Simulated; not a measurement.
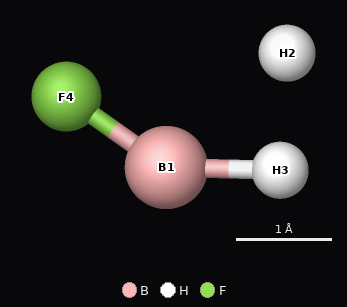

*The structure as given in the input (ball-and-stick view, seen on its broad side; atoms are numbered from 1 in the order of the input).*

# Molecular dynamics, with input and output: BH2F (part 1 of 5)

BH2F, computed with RKS BLYP-D4/6-31G*.

It belongs to a series of runs on one base structure; here: dynamics from the highest image of the converged band. Figures and captions count atoms from 1; the log counts them from 0 in places.

**What the program printed**
```
Engine: dft, aarch64-unknown-linux-gnu
Functional definition: BLYP
  parameter beta = 0.0042
  parameter a = 0.04918
  parameter b = 0.132
  parameter c = 0.2533
  parameter d = 0.349
  exchange = b88_x(beta = beta)
  correlation = lyp_c(a = a, b = b, c = c, d = d)
361 factors; their error is unknown
mean field evaluation 1: about -3420.6973 eV, gradient 2.2e1 eV
mean field evaluation 2: about -3418.5313 eV, gradient 4.1e1 eV
mean field evaluation 4: about -3421.5350 eV, gradient 2.5e0 eV
mean field evaluation 8: about -3421.5373 eV, gradient 4.5e-2 eV
mean field -3421.53735629 eV, -125.7391786423 hartree, gradient 3.4e-5 eV, S^2 0.000000; 0 other end points of the search recorded, 0 dependent functions left out
the calculation of the forces begins
reference -3421.53755313 eV, -125.7391858760 hartree; 8, 8 occupied and 26, 26 virtual orbitals, 361 factors
md step     0: t =     0.00 fs  T =   300.0 K  F+E_penalty+E_count = -3421.60953901 eV  E_kin = 0.077556 eV  conserved = -3421.53198301 eV  (22 SCF iters)
these checks for a lower state are left out or cut short: starts, cluster_reference, orbital_swaps, neighbouring_geometries, increment
361 factors; their error is unknown
mean field evaluation 16: about -3421.5604 eV, gradient 1.1e-3 eV
mean field -3421.53408083 eV, -125.7390582714 hartree, gradient 2.0e-5 eV, S^2 0.000000; 0 other end points of the search recorded, 0 dependent functions left out
the calculation of the forces begins
reference -3421.53427775 eV, -125.7390655081 hartree; 8, 8 occupied and 26, 26 virtual orbitals, 361 factors
md step     1: t =     0.50 fs  T =   287.7 K  F+E_penalty+E_count = -3421.60629733 eV  E_kin = 0.074382 eV  conserved = -3421.53191543 eV  (28 SCF iters, 3 dispersion substeps)
[... from here on the SCF iterations and repeated set-up lines of each step are left out, up to the last step ...]
md step     2: t =     1.00 fs  T =   253.0 K  F+E_penalty+E_count = -3421.59719245 eV  E_kin = 0.065414 eV  conserved = -3421.53177835 eV  (28 SCF iters, 3 dispersion substeps)
md step     3: t =     1.50 fs  T =   203.9 K  F+E_penalty+E_count = -3421.58431295 eV  E_kin = 0.052705 eV  conserved = -3421.53160806 eV  (28 SCF iters, 3 dispersion substeps)
md step     4: t =     2.00 fs  T =   150.4 K  F+E_penalty+E_count = -3421.57030910 eV  E_kin = 0.038871 eV  conserved = -3421.53143810 eV  (28 SCF iters, 3 dispersion substeps)
md step     5: t =     2.50 fs  T =   102.7 K  F+E_penalty+E_count = -3421.55785524 eV  E_kin = 0.026560 eV  conserved = -3421.53129528 eV  (28 SCF iters, 3 dispersion substeps)
md step     6: t =     3.00 fs  T =    69.7 K  F+E_penalty+E_count = -3421.54921237 eV  E_kin = 0.018014 eV  conserved = -3421.53119884 eV  (28 SCF iters, 3 dispersion substeps)
md step     7: t =     3.50 fs  T =    57.1 K  F+E_penalty+E_count = -3421.54591165 eV  E_kin = 0.014750 eV  conserved = -3421.53116115 eV  (28 SCF iters, 3 dispersion substeps)
md step     8: t =     4.00 fs  T =    67.2 K  F+E_penalty+E_count = -3421.54855210 eV  E_kin = 0.017364 eV  conserved = -3421.53118825 eV  (28 SCF iters, 3 dispersion substeps)
md step     9: t =     4.50 fs  T =    98.4 K  F+E_penalty+E_count = -3421.55670642 eV  E_kin = 0.025427 eV  conserved = -3421.53127931 eV  (28 SCF iters, 3 dispersion substeps)
md step    10: t =     5.00 fs  T =   145.1 K  F+E_penalty+E_count = -3421.56894522 eV  E_kin = 0.037521 eV  conserved = -3421.53142448 eV  (28 SCF iters, 3 dispersion substeps)
md step    11: t =     5.50 fs  T =   198.9 K  F+E_penalty+E_count = -3421.58301247 eV  E_kin = 0.051410 eV  conserved = -3421.53160207 eV  (28 SCF iters, 3 dispersion substeps)
md step    12: t =     6.00 fs  T =   249.2 K  F+E_penalty+E_count = -3421.59619525 eV  E_kin = 0.064420 eV  conserved = -3421.53177550 eV  (27 SCF iters, 3 dispersion substeps)
md step    13: t =     6.50 fs  T =   286.3 K  F+E_penalty+E_count = -3421.60591971 eV  E_kin = 0.074025 eV  conserved = -3421.53189475 eV  (27 SCF iters, 3 dispersion substeps)
md step    14: t =     7.00 fs  T =   304.2 K  F+E_penalty+E_count = -3421.61054184 eV  E_kin = 0.078637 eV  conserved = -3421.53190459 eV  (27 SCF iters, 3 dispersion substeps)
md step    15: t =     7.50 fs  T =   303.3 K  F+E_penalty+E_count = -3421.61018530 eV  E_kin = 0.078421 eV  conserved = -3421.53176400 eV  (27 SCF iters, 3 dispersion substeps)
md step    16: t =     8.00 fs  T =   293.4 K  F+E_penalty+E_count = -3421.60732024 eV  E_kin = 0.075846 eV  conserved = -3421.53147374 eV  (23 SCF iters, 3 dispersion substeps)
md step    17: t =     8.50 fs  T =   292.4 K  F+E_penalty+E_count = -3421.60667757 eV  E_kin = 0.075581 eV  conserved = -3421.53109693 eV  (27 SCF iters, 3 dispersion substeps)
md step    18: t =     9.00 fs  T =   322.9 K  F+E_penalty+E_count = -3421.61422274 eV  E_kin = 0.083472 eV  conserved = -3421.53075026 eV  (27 SCF iters, 3 dispersion substeps)
md step    19: t =     9.50 fs  T =   405.4 K  F+E_penalty+E_count = -3421.63536850 eV  E_kin = 0.104816 eV  conserved = -3421.53055291 eV  (27 SCF iters, 3 dispersion substeps)
md step    20: t =    10.00 fs  T =   551.8 K  F+E_penalty+E_count = -3421.67320654 eV  E_kin = 0.142650 eV  conserved = -3421.53055677 eV  (27 SCF iters, 3 dispersion substeps)
md step    21: t =    10.50 fs  T =   762.3 K  F+E_penalty+E_count = -3421.72777693 eV  E_kin = 0.197068 eV  conserved = -3421.53070903 eV  (27 SCF iters, 3 dispersion substeps)
md step    22: t =    11.00 fs  T =  1029.0 K  F+E_penalty+E_count = -3421.79690666 eV  E_kin = 0.266027 eV  conserved = -3421.53087937 eV  (26 SCF iters, 3 dispersion substeps)
md step    23: t =    11.50 fs  T =  1343.3 K  F+E_penalty+E_count = -3421.87820904 eV  E_kin = 0.347277 eV  conserved = -3421.53093194 eV  (27 SCF iters, 3 dispersion substeps)
md step    24: t =    12.00 fs  T =  1703.5 K  F+E_penalty+E_count = -3421.97118618 eV  E_kin = 0.440396 eV  conserved = -3421.53078992 eV  (27 SCF iters, 3 dispersion substeps)
md step    25: t =    12.50 fs  T =  2119.8 K  F+E_penalty+E_count = -3422.07846801 eV  E_kin = 0.548008 eV  conserved = -3421.53046014 eV  (26 SCF iters, 3 dispersion substeps)
md step    26: t =    13.00 fs  T =  2614.0 K  F+E_penalty+E_count = -3422.20580059 eV  E_kin = 0.675779 eV  conserved = -3421.53002145 eV  (26 SCF iters, 3 dispersion substeps)
md step    27: t =    13.50 fs  T =  3215.7 K  F+E_penalty+E_count = -3422.36092651 eV  E_kin = 0.831323 eV  conserved = -3421.52960369 eV  (26 SCF iters, 3 dispersion substeps)
md step    28: t =    14.00 fs  T =  3954.4 K  F+E_penalty+E_count = -3422.55165825 eV  E_kin = 1.022286 eV  conserved = -3421.52937227 eV  (26 SCF iters, 3 dispersion substeps)
md step    29: t =    14.50 fs  T =  4849.8 K  F+E_penalty+E_count = -3422.78328507 eV  E_kin = 1.253769 eV  conserved = -3421.52951599 eV  (26 SCF iters, 3 dispersion substeps)
md step    30: t =    15.00 fs  T =  5899.1 K  F+E_penalty+E_count = -3423.05525996 eV  E_kin = 1.525046 eV  conserved = -3421.53021365 eV  (26 SCF iters, 3 dispersion substeps)
md step    31: t =    15.50 fs  T =  7072.3 K  F+E_penalty+E_count = -3423.35993986 eV  E_kin = 1.828330 eV  conserved = -3421.53161008 eV  (26 SCF iters, 5 dispersion substeps)
md step    32: t =    16.00 fs  T =  8320.0 K  F+E_penalty+E_count = -3423.68455122 eV  E_kin = 2.150889 eV  conserved = -3421.53366248 eV  (26 SCF iters, 5 dispersion substeps)
md step    33: t =    16.50 fs  T =  9542.6 K  F+E_penalty+E_count = -3424.00339255 eV  E_kin = 2.466945 eV  conserved = -3421.53644801 eV  (26 SCF iters, 5 dispersion substeps)
md step    34: t =    17.00 fs  T = 10600.8 K  F+E_penalty+E_count = -3424.28032309 eV  E_kin = 2.740511 eV  conserved = -3421.53981258 eV  (23 SCF iters, 5 dispersion substeps)
md step    35: t =    17.50 fs  T = 11329.9 K  F+E_penalty+E_count = -3424.47225918 eV  E_kin = 2.929015 eV  conserved = -3421.54324400 eV  (26 SCF iters, 5 dispersion substeps)
md step    36: t =    18.00 fs  T = 11575.4 K  F+E_penalty+E_count = -3424.53788354 eV  E_kin = 2.992471 eV  conserved = -3421.54541288 eV  (25 SCF iters, 5 dispersion substeps)
md step    37: t =    18.50 fs  T = 11273.1 K  F+E_penalty+E_count = -3424.45849377 eV  E_kin = 2.914309 eV  conserved = -3421.54418489 eV  (26 SCF iters, 5 dispersion substeps)
md step    38: t =    19.00 fs  T = 10557.8 K  F+E_penalty+E_count = -3424.26765886 eV  E_kin = 2.729405 eV  conserved = -3421.53825360 eV  (26 SCF iters, 5 dispersion substeps)
md step    39: t =    19.50 fs  T =  9802.3 K  F+E_penalty+E_count = -3424.06443431 eV  E_kin = 2.534085 eV  conserved = -3421.53034974 eV  (25 SCF iters, 5 dispersion substeps)
md step    40: t =    20.00 fs  T =  9444.7 K  F+E_penalty+E_count = -3423.96865086 eV  E_kin = 2.441637 eV  conserved = -3421.52701432 eV  (26 SCF iters, 5 dispersion substeps)
md step    41: t =    20.50 fs  T =  9664.0 K  F+E_penalty+E_count = -3424.02953896 eV  E_kin = 2.498344 eV  conserved = -3421.53119487 eV  (27 SCF iters, 5 dispersion substeps)
md step    42: t =    21.00 fs  T = 10240.3 K  F+E_penalty+E_count = -3424.18550048 eV  E_kin = 2.647310 eV  conserved = -3421.53819051 eV  (27 SCF iters, 5 dispersion substeps)
md step    43: t =    21.50 fs  T = 10772.6 K  F+E_penalty+E_count = -3424.32724465 eV  E_kin = 2.784925 eV  conserved = -3421.54231985 eV  (27 SCF iters, 5 dispersion substeps)
md step    44: t =    22.00 fs  T = 10977.8 K  F+E_penalty+E_count = -3424.38038886 eV  E_kin = 2.837971 eV  conserved = -3421.54241771 eV  (27 SCF iters, 5 dispersion substeps)
md step    45: t =    22.50 fs  T = 10787.9 K  F+E_penalty+E_count = -3424.32914085 eV  E_kin = 2.788899 eV  conserved = -3421.54024201 eV  (27 SCF iters, 5 dispersion substeps)
md step    46: t =    23.00 fs  T = 10280.1 K  F+E_penalty+E_count = -3424.19519651 eV  E_kin = 2.657606 eV  conserved = -3421.53759075 eV  (27 SCF iters, 5 dispersion substeps)
md step    47: t =    23.50 fs  T =  9579.4 K  F+E_penalty+E_count = -3424.01183992 eV  E_kin = 2.476470 eV  conserved = -3421.53536990 eV  (27 SCF iters, 5 dispersion substeps)
md step    48: t =    24.00 fs  T =  8803.7 K  F+E_penalty+E_count = -3423.80975616 eV  E_kin = 2.275931 eV  conserved = -3421.53382505 eV  (28 SCF iters, 5 dispersion substeps)
md step    49: t =    24.50 fs  T =  8042.2 K  F+E_penalty+E_count = -3423.61198795 eV  E_kin = 2.079079 eV  conserved = -3421.53290898 eV  (28 SCF iters, 5 dispersion substeps)
md step    50: t =    25.00 fs  T =  7338.6 K  F+E_penalty+E_count = -3423.42954147 eV  E_kin = 1.897167 eV  conserved = -3421.53237407 eV  (28 SCF iters, 5 dispersion substeps)
md step    51: t =    25.50 fs  T =  6709.4 K  F+E_penalty+E_count = -3423.26660753 eV  E_kin = 1.734520 eV  conserved = -3421.53208745 eV  (27 SCF iters, 5 dispersion substeps)
md step    52: t =    26.00 fs  T =  6173.7 K  F+E_penalty+E_count = -3423.12806577 eV  E_kin = 1.596017 eV  conserved = -3421.53204884 eV  (24 SCF iters, 5 dispersion substeps)
md step    53: t =    26.50 fs  T =  5736.7 K  F+E_penalty+E_count = -3423.01525539 eV  E_kin = 1.483060 eV  conserved = -3421.53219541 eV  (27 SCF iters, 5 dispersion substeps)
md step    54: t =    27.00 fs  T =  5391.1 K  F+E_penalty+E_count = -3422.92615030 eV  E_kin = 1.393697 eV  conserved = -3421.53245373 eV  (27 SCF iters, 5 dispersion substeps)
md step    55: t =    27.50 fs  T =  5129.4 K  F+E_penalty+E_count = -3422.85880687 eV  E_kin = 1.326048 eV  conserved = -3421.53275898 eV  (29 SCF iters, 5 dispersion substeps)
md step    56: t =    28.00 fs  T =  4947.7 K  F+E_penalty+E_count = -3422.81221098 eV  E_kin = 1.279086 eV  conserved = -3421.53312493 eV  (28 SCF iters, 5 dispersion substeps)
md step    57: t =    28.50 fs  T =  4831.9 K  F+E_penalty+E_count = -3422.78270996 eV  E_kin = 1.249155 eV  conserved = -3421.53355543 eV  (28 SCF iters, 5 dispersion substeps)
md step    58: t =    29.00 fs  T =  4762.3 K  F+E_penalty+E_count = -3422.76509520 eV  E_kin = 1.231157 eV  conserved = -3421.53393775 eV  (27 SCF iters, 5 dispersion substeps)
md step    59: t =    29.50 fs  T =  4727.0 K  F+E_penalty+E_count = -3422.75610675 eV  E_kin = 1.222021 eV  conserved = -3421.53408550 eV  (27 SCF iters, 5 dispersion substeps)
md step    60: t =    30.00 fs  T =  4732.0 K  F+E_penalty+E_count = -3422.75706100 eV  E_kin = 1.223311 eV  conserved = -3421.53375003 eV  (27 SCF iters, 5 dispersion substeps)
md step    61: t =    30.50 fs  T =  4814.2 K  F+E_penalty+E_count = -3422.77724152 eV  E_kin = 1.244570 eV  conserved = -3421.53267191 eV  (26 SCF iters, 5 dispersion substeps)
md step    62: t =    31.00 fs  T =  5062.7 K  F+E_penalty+E_count = -3422.83974396 eV  E_kin = 1.308820 eV  conserved = -3421.53092410 eV  (26 SCF iters, 5 dispersion substeps)
md step    63: t =    31.50 fs  T =  5604.6 K  F+E_penalty+E_count = -3422.97832230 eV  E_kin = 1.448893 eV  conserved = -3421.52942944 eV  (26 SCF iters, 5 dispersion substeps)
md step    64: t =    32.00 fs  T =  6534.2 K  F+E_penalty+E_count = -3423.21928999 eV  E_kin = 1.689230 eV  conserved = -3421.53005965 eV  (25 SCF iters, 5 dispersion substeps)
md step    65: t =    32.50 fs  T =  7811.8 K  F+E_penalty+E_count = -3423.55400215 eV  E_kin = 2.019502 eV  conserved = -3421.53449998 eV  (23 SCF iters, 5 dispersion substeps)
md step    66: t =    33.00 fs  T =  9197.2 K  F+E_penalty+E_count = -3423.91951177 eV  E_kin = 2.377666 eV  conserved = -3421.54184568 eV  (23 SCF iters, 5 dispersion substeps)
md step    67: t =    33.50 fs  T = 10316.8 K  F+E_penalty+E_count = -3424.21485620 eV  E_kin = 2.667107 eV  conserved = -3421.54774882 eV  (23 SCF iters, 5 dispersion substeps)
md step    68: t =    34.00 fs  T = 10886.8 K  F+E_penalty+E_count = -3424.36211632 eV  E_kin = 2.814447 eV  conserved = -3421.54766889 eV  (23 SCF iters, 5 dispersion substeps)
md step    69: t =    34.50 fs  T = 10927.7 K  F+E_penalty+E_count = -3424.36679471 eV  E_kin = 2.825038 eV  conserved = -3421.54175675 eV  (23 SCF iters, 5 dispersion substeps)
md step    70: t =    35.00 fs  T = 10740.0 K  F+E_penalty+E_count = -3424.31223301 eV  E_kin = 2.776500 eV  conserved = -3421.53573332 eV  (23 SCF iters, 5 dispersion substeps)
md step    71: t =    35.50 fs  T = 10620.1 K  F+E_penalty+E_count = -3424.28035826 eV  E_kin = 2.745499 eV  conserved = -3421.53485932 eV  (21 SCF iters, 5 dispersion substeps)
md step    72: t =    36.00 fs  T = 10609.4 K  F+E_penalty+E_count = -3424.28077584 eV  E_kin = 2.742745 eV  conserved = -3421.53803074 eV  (26 SCF iters, 5 dispersion substeps)
md step    73: t =    36.50 fs  T = 10520.4 K  F+E_penalty+E_count = -3424.26054484 eV  E_kin = 2.719732 eV  conserved = -3421.54081300 eV  (25 SCF iters, 5 dispersion substeps)
md step    74: t =    37.00 fs  T = 10144.0 K  F+E_penalty+E_count = -3424.16307738 eV  E_kin = 2.622429 eV  conserved = -3421.54064856 eV  (26 SCF iters, 5 dispersion substeps)
md step    75: t =    37.50 fs  T =  9439.1 K  F+E_penalty+E_count = -3423.97861458 eV  E_kin = 2.440196 eV  conserved = -3421.53841841 eV  (26 SCF iters, 5 dispersion substeps)
md step    76: t =    38.00 fs  T =  8498.7 K  F+E_penalty+E_count = -3423.73271179 eV  E_kin = 2.197092 eV  conserved = -3421.53562003 eV  (27 SCF iters, 5 dispersion substeps)
md step    77: t =    38.50 fs  T =  7458.3 K  F+E_penalty+E_count = -3423.46130419 eV  E_kin = 1.928117 eV  conserved = -3421.53318674 eV  (27 SCF iters, 5 dispersion substeps)
md step    78: t =    39.00 fs  T =  6445.6 K  F+E_penalty+E_count = -3423.19777600 eV  E_kin = 1.666311 eV  conserved = -3421.53146461 eV  (27 SCF iters, 5 dispersion substeps)
md step    79: t =    39.50 fs  T =  5555.2 K  F+E_penalty+E_count = -3422.96658359 eV  E_kin = 1.436139 eV  conserved = -3421.53044496 eV  (27 SCF iters, 5 dispersion substeps)
md step    80: t =    40.00 fs  T =  4842.6 K  F+E_penalty+E_count = -3422.78187664 eV  E_kin = 1.251920 eV  conserved = -3421.52995699 eV  (27 SCF iters, 5 dispersion substeps)
md step    81: t =    40.50 fs  T =  4333.1 K  F+E_penalty+E_count = -3422.65002393 eV  E_kin = 1.120192 eV  conserved = -3421.52983218 eV  (26 SCF iters, 5 dispersion substeps)
md step    82: t =    41.00 fs  T =  4032.1 K  F+E_penalty+E_count = -3422.57229865 eV  E_kin = 1.042375 eV  conserved = -3421.52992396 eV  (27 SCF iters, 5 dispersion substeps)
md step    83: t =    41.50 fs  T =  3933.3 K  F+E_penalty+E_count = -3422.54697920 eV  E_kin = 1.016846 eV  conserved = -3421.53013325 eV  (27 SCF iters, 5 dispersion substeps)
md step    84: t =    42.00 fs  T =  4024.3 K  F+E_penalty+E_count = -3422.57077612 eV  E_kin = 1.040372 eV  conserved = -3421.53040445 eV  (27 SCF iters, 5 dispersion substeps)
md step    85: t =    42.50 fs  T =  4288.7 K  F+E_penalty+E_count = -3422.63942235 eV  E_kin = 1.108718 eV  conserved = -3421.53070392 eV  (27 SCF iters, 5 dispersion substeps)
md step    86: t =    43.00 fs  T =  4708.1 K  F+E_penalty+E_count = -3422.74814560 eV  E_kin = 1.217130 eV  conserved = -3421.53101553 eV  (27 SCF iters, 5 dispersion substeps)
md step    87: t =    43.50 fs  T =  5263.6 K  F+E_penalty+E_count = -3422.89208900 eV  E_kin = 1.360744 eV  conserved = -3421.53134488 eV  (23 SCF iters, 5 dispersion substeps)
md step    88: t =    44.00 fs  T =  5936.0 K  F+E_penalty+E_count = -3423.06629548 eV  E_kin = 1.534573 eV  conserved = -3421.53172199 eV  (27 SCF iters, 5 dispersion substeps)
md step    89: t =    44.50 fs  T =  6703.4 K  F+E_penalty+E_count = -3423.26514365 eV  E_kin = 1.732968 eV  conserved = -3421.53217529 eV  (27 SCF iters, 5 dispersion substeps)
md step    90: t =    45.00 fs  T =  7540.0 K  F+E_penalty+E_count = -3423.48195668 eV  E_kin = 1.949228 eV  conserved = -3421.53272865 eV  (27 SCF iters, 5 dispersion substeps)
md step    91: t =    45.50 fs  T =  8413.5 K  F+E_penalty+E_count = -3423.70847685 eV  E_kin = 2.175070 eV  conserved = -3421.53340710 eV  (27 SCF iters, 5 dispersion substeps)
md step    92: t =    46.00 fs  T =  9283.9 K  F+E_penalty+E_count = -3423.93432895 eV  E_kin = 2.400085 eV  conserved = -3421.53424362 eV  (27 SCF iters, 5 dispersion substeps)
md step    93: t =    46.50 fs  T = 10099.1 K  F+E_penalty+E_count = -3424.14622966 eV  E_kin = 2.610817 eV  conserved = -3421.53541264 eV  (27 SCF iters, 5 dispersion substeps)
md step    94: t =    47.00 fs  T = 10779.0 K  F+E_penalty+E_count = -3424.32354278 eV  E_kin = 2.786581 eV  conserved = -3421.53696214 eV  (27 SCF iters, 5 dispersion substeps)
md step    95: t =    47.50 fs  T = 11242.8 K  F+E_penalty+E_count = -3424.44634109 eV  E_kin = 2.906479 eV  conserved = -3421.53986203 eV  (27 SCF iters, 5 dispersion substeps)
md step    96: t =    48.00 fs  T = 11362.0 K  F+E_penalty+E_count = -3424.48206366 eV  E_kin = 2.937309 eV  conserved = -3421.54475505 eV  (24 SCF iters, 5 dispersion substeps)
md step    97: t =    48.50 fs  T = 10889.8 K  F+E_penalty+E_count = -3424.36665006 eV  E_kin = 2.815225 eV  conserved = -3421.55142495 eV  (23 SCF iters, 5 dispersion substeps)
md step    98: t =    49.00 fs  T =  9545.2 K  F+E_penalty+E_count = -3424.02372634 eV  E_kin = 2.467622 eV  conserved = -3421.55610446 eV  (25 SCF iters, 5 dispersion substeps)
md step    99: t =    49.50 fs  T =  7266.2 K  F+E_penalty+E_count = -3423.42810542 eV  E_kin = 1.878456 eV  conserved = -3421.54964934 eV  (24 SCF iters, 5 dispersion substeps)
md step   100: t =    50.00 fs  T =  4651.6 K  F+E_penalty+E_count = -3422.72939737 eV  E_kin = 1.202542 eV  conserved = -3421.52685521 eV  (24 SCF iters, 5 dispersion substeps)
md step   101: t =    50.50 fs  T =  3015.7 K  F+E_penalty+E_count = -3422.28743411 eV  E_kin = 0.779608 eV  conserved = -3421.50782626 eV  (24 SCF iters, 5 dispersion substeps)
md step   102: t =    51.00 fs  T =  3300.1 K  F+E_penalty+E_count = -3422.37216677 eV  E_kin = 0.853139 eV  conserved = -3421.51902802 eV  (25 SCF iters, 5 dispersion substeps)
md step   103: t =    51.50 fs  T =  4961.9 K  F+E_penalty+E_count = -3422.82668266 eV  E_kin = 1.282741 eV  conserved = -3421.54394183 eV  (26 SCF iters, 5 dispersion substeps)
md step   104: t =    52.00 fs  T =  6656.9 K  F+E_penalty+E_count = -3423.27589078 eV  E_kin = 1.720929 eV  conserved = -3421.55496188 eV  (24 SCF iters, 5 dispersion substeps)
md step   105: t =    52.50 fs  T =  7572.2 K  F+E_penalty+E_count = -3423.50915906 eV  E_kin = 1.957553 eV  conserved = -3421.55160598 eV  (24 SCF iters, 5 dispersion substeps)
md step   106: t =    53.00 fs  T =  7674.6 K  F+E_penalty+E_count = -3423.52789060 eV  E_kin = 1.984034 eV  conserved = -3421.54385683 eV  (24 SCF iters, 5 dispersion substeps)
md step   107: t =    53.50 fs  T =  7278.1 K  F+E_penalty+E_count = -3423.41886583 eV  E_kin = 1.881536 eV  conserved = -3421.53732993 eV  (25 SCF iters, 5 dispersion substeps)
md step   108: t =    54.00 fs  T =  6705.7 K  F+E_penalty+E_count = -3423.26674080 eV  E_kin = 1.733545 eV  conserved = -3421.53319537 eV  (25 SCF iters, 5 dispersion substeps)
md step   109: t =    54.50 fs  T =  6155.4 K  F+E_penalty+E_count = -3423.12233740 eV  E_kin = 1.591304 eV  conserved = -3421.53103293 eV  (26 SCF iters, 5 dispersion substeps)
md step   110: t =    55.00 fs  T =  5723.2 K  F+E_penalty+E_count = -3423.00957855 eV  E_kin = 1.479552 eV  conserved = -3421.53002645 eV  (25 SCF iters, 5 dispersion substeps)
```

Timing: the BLYP-D4/6-31G* dynamics run behind this (4 atoms in its input) took 83 s of wall time on one thread of Arm Neoverse V1, with a peak memory of 0.075 GiB. Command: `dft run input.yaml --threads 1 --pin off --max-ram 2048MiB --backend cpu --events-out ev --progress --plain --runs-dir out`. The host was shared with other jobs. The program was a development build.
